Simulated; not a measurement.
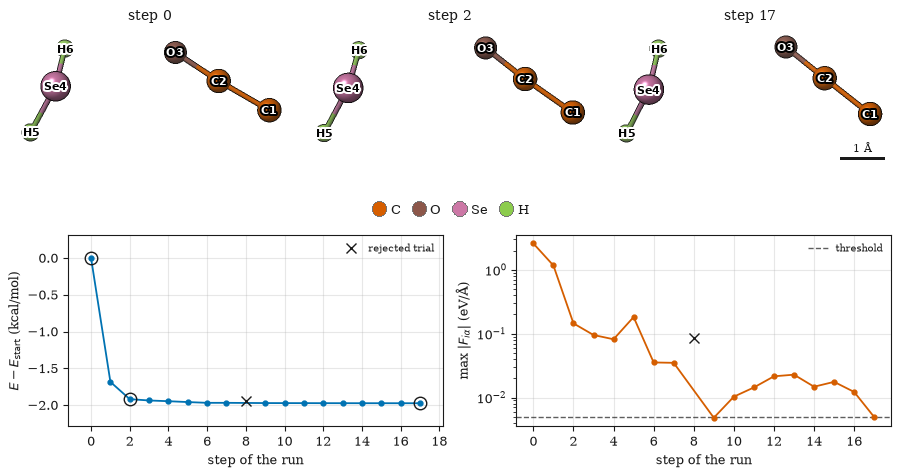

Frames of a relaxation of C2H2OSe, marked on the history of the run. A ball-and-stick model, seen face on.



Computed with RKS PBE0-D4/def2-TZVP.

Input file:
```yaml
crystal:
  periodic: [false, false, false]
  atoms:
    - {symbol: C, position_ang: [2.215529, -0.316130, 0.385361]}
    - {symbol: C, position_ang: [0.875450, -0.181905, 0.513953]}
    - {symbol: O, position_ang: [-0.301516, -0.036282, 0.693301]}
    - {symbol: Se, position_ang: [-2.541413, -0.890332, -0.917586]}
    - {symbol: H, position_ang: [-2.662038, -0.444289, -2.331273]}
    - {symbol: H, position_ang: [-2.691385, 0.504972, -0.442738]}
basis:
  gaussian: {orbitals: def2-TZVP}
hamiltonian: {xc: pbe0, dispersion: d4}
relax: {f_tol: 0.005, max_steps: 200}
```

Command:
```bash
dft run in.yaml --threads 2 --pin off --events-out ev --progress --plain --max-ram 4352MiB
```

Q: What happens along the run?

A: The largest move after the best rigid fit is that of O3, 0.30 Å. By element the largest moves are O 0.30 Å, Se 0.17 Å, H 0.17 Å, C 0.15 Å. Some distances before and after: C2–O3 1.199 → 1.164 Å, Se4–H5 1.487 → 1.467 Å, Se4–H6 1.482 → 1.466 Å. Among the angles between lasting bonds that change: C1–C2–O3 176.6° → 179.4°. After 16 accepted moves (17 points after the start) the energy has fallen by 1.97 kcal/mol. The largest force component goes from 2.6 to 0.0049 eV/Å. The line search rejected the trial step at point 8 of the run, counted from 0. The forces were under the threshold at step 9 (counted from 0), but the run went on from there. The run took 2.2 min on 2 threads of Arm Neoverse V1, on a shared host. From step 0 to 2: O3 moves most (0.26 Å), energy −1.92 kcal/mol. From step 2 to 17: O3 moves most (0.13 Å), energy −0.06 kcal/mol.

Limits of the set-up: the start holds two separate molecules, 2.7 Å apart at their closest, whose relative position is a soft coordinate.
